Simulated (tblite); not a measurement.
Polarizability calculation, with input and output: CH5F2SbSi

The run: polarizability calculation of CH5F2SbSi, SMILES [F][Sb]([F])[CH2][SiH3]. Method and program: GFN2-xTB, R-SCC (tblite 0.8.0).

The geometry: force field.

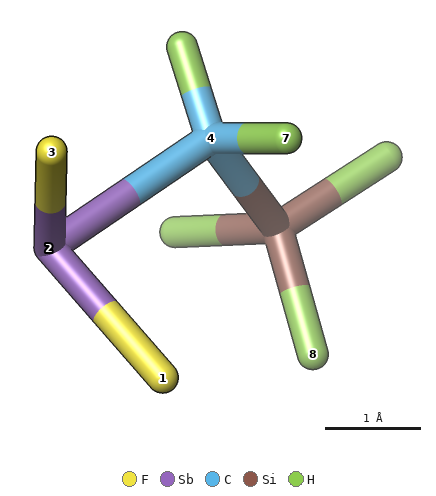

**Figure 1.** The structure as given in the input (stick view, seen at a tilt; atoms are numbered from 1 in the order of the input). Sticks mark near contacts. Bond lengths as drawn: C–H 1.04 to 1.13 Å, C–Sb 2.19 Å, C–Si 1.91 Å, F–Sb 1.97 to 1.98 Å and H–Si 1.43 to 1.46 Å.

**Results in brief**

- outcome: converged
- total energy: −18.185796 hartree
- basis functions: 35
- largest force: 2.701 eV/Å
- HOMO: −11.14 eV
- LUMO: −6.96 eV
- dipole moment: 5.01 D
- hardware: 1 thread of Arm Neoverse V2, 24 GiB of memory available, shared host
- peak memory: 0.069 GiB

**Remarks**

Settings chosen away from the usual ones: displacement.

**The input (script.py)**
```python
import json
import numpy as np
from tblite.interface import Calculator
from tblite.library import ffi

symbols = ["F", "Sb", "F", "C", "Si", "H", "H", "H", "H", "H"]
numbers = np.array([9, 51, 9, 6, 14, 1, 1, 1, 1, 1])
positions = np.array([
    [-2.003300, 0.394000, 1.505700],
    [-0.415200, 1.530200, 1.175400],
    [0.282100, 1.090300, 2.968600],
    [0.690200, -0.137700, 0.280200],
    [-0.042700, -0.446900, -1.455000],
    [1.702200, 0.085300, 0.228400],
    [0.478100, -1.053100, 0.905100],
    [-1.445900, -0.712600, -1.372700],
    [0.178700, 0.779100, -2.213500],
    [0.659000, -1.579900, -2.019300],
]) / 0.529177210903

def dipole(field):
    calculator = Calculator("GFN2-xTB", numbers, positions, charge=0, uhf=0)
    calculator.set("verbosity", 0)
    calculator.set("accuracy", 0.1)
    calculator.add("electric-field", ffi.new("double[3]", list(field)))
    return calculator.singlepoint()

F = 0.0001  # field step, atomic units
res = dipole([0.0, 0.0, 0.0])
alpha = np.array([(dipole(F * v).get('dipole') - dipole(-F * v).get('dipole')) / (2 * F) for v in np.eye(3)])
print(f"E = {res.get('energy'):.8f} Eh")
print("polarizability tensor (bohr^3)")
for row in alpha:
    print("".join(f"{v:12.4f}" for v in row))
w = np.linalg.eigvalsh((alpha + alpha.T) / 2)
print("principal values", np.round(w, 3), " isotropic %.3f" % w.mean())
out = {k: np.asarray(res.get(k)).tolist() for k in ("energy", "gradient", "charges", "dipole", "orbital-energies", "orbital-occupations")}
out.update(symbols=symbols, positions=(positions * 0.529177210903).tolist(), alpha=alpha.tolist())
json.dump(out, open("results.json", "w"))
```

Launch command:
```bash
python script.py
```

**The program's output**
```
E = -18.18579589 Eh
polarizability tensor (bohr^3)
     66.5252     -1.7340     -2.9273
     -1.7336     65.0949     11.9941
     -2.9275     11.9941     81.0097
principal values [58.656 65.989 87.985]  isotropic 70.877
```

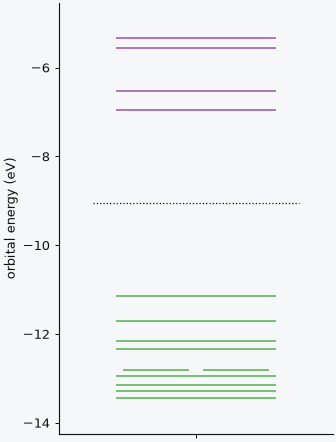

**Figure 2.** Orbital energies near the frontier; the dotted line parts filled from empty levels, and levels within 0.02 eV of each other stand side by side. Highest filled −11.14 eV, lowest empty −6.96 eV, 4.18 eV apart.

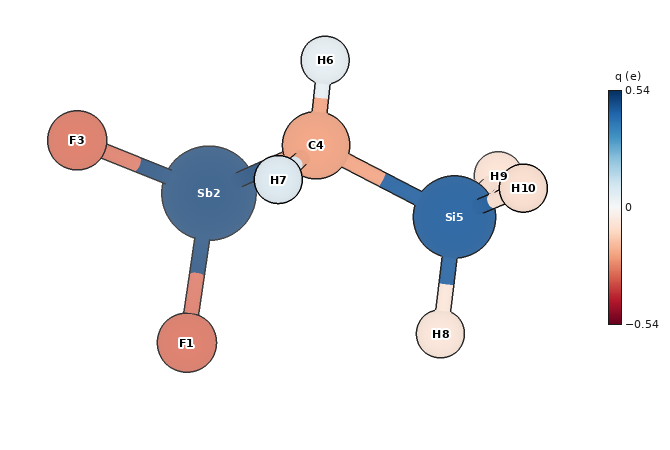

**Figure 3.** Mulliken charges, as the colour of each atom (ball-and-stick view, seen at a tilt; atoms are numbered from 1 in the order of the input). By element: F −0.31 to −0.30, Sb +0.52, C −0.22, Si +0.45 and H −0.10 to +0.07 e.

The tblite run behind this (10 atoms in its input) took 0.14 s (wall time) on one thread of Arm Neoverse V2. The machine was shared with other jobs, which can slow a run.
